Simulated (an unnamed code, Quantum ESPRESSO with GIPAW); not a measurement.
# ¹⁷O NMR of Na₄Ca₂Si₃P₂O₁₅ glass, atom by atom

The model of phosphosilicate glass has 26 atoms (Na₄Ca₂Si₃P₂O₁₅). It was melted and quenched by classical molecular dynamics and then relaxed with PBE. Each point is one O atom, with its shielding from a GIPAW calculation (PBE, Quantum ESPRESSO) and its coupling from the field gradient by the unnamed code.

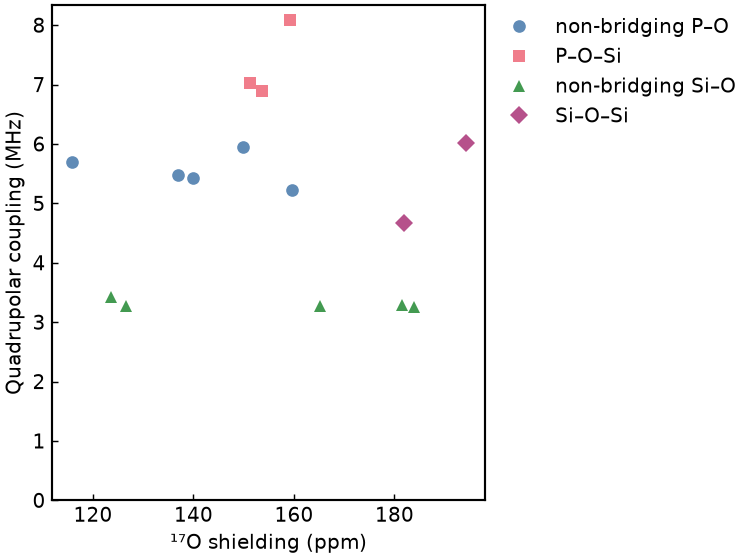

Oxygens bound to one P and not bridging average 140.4 ppm and oxygens in Si–O–Si bridges 188.0 ppm. The two don't overlap on this axis. Computed so, ¹⁷O couplings come out about 10 to 20 % above those measured in silica. The cell is small and was quenched fast, so it shows how the kinds of atom differ, not how many of each a real glass holds.

Measured cost of this study's runs, whether or not they are used above (PBE, Na4Ca2Si3P2O15, 26 atoms, k-mesh 2×2×2), on shared hosts:

| program | run | cutoff | hardware | wall time |
| --- | --- | --- | --- | --- |
| unnamed code | cell relaxation | 420 eV | 4 threads of Arm Neoverse V1 | 2.5 min |
| unnamed code | SCF and fields at the nuclei | 420 eV | 4 threads of Arm Neoverse V1 | 10 s |

Each time is that of one step. Some steps read the files of earlier runs, which need not all be listed here.

[This study's Quantum ESPRESSO runs used a patched development version (8.0dev).]
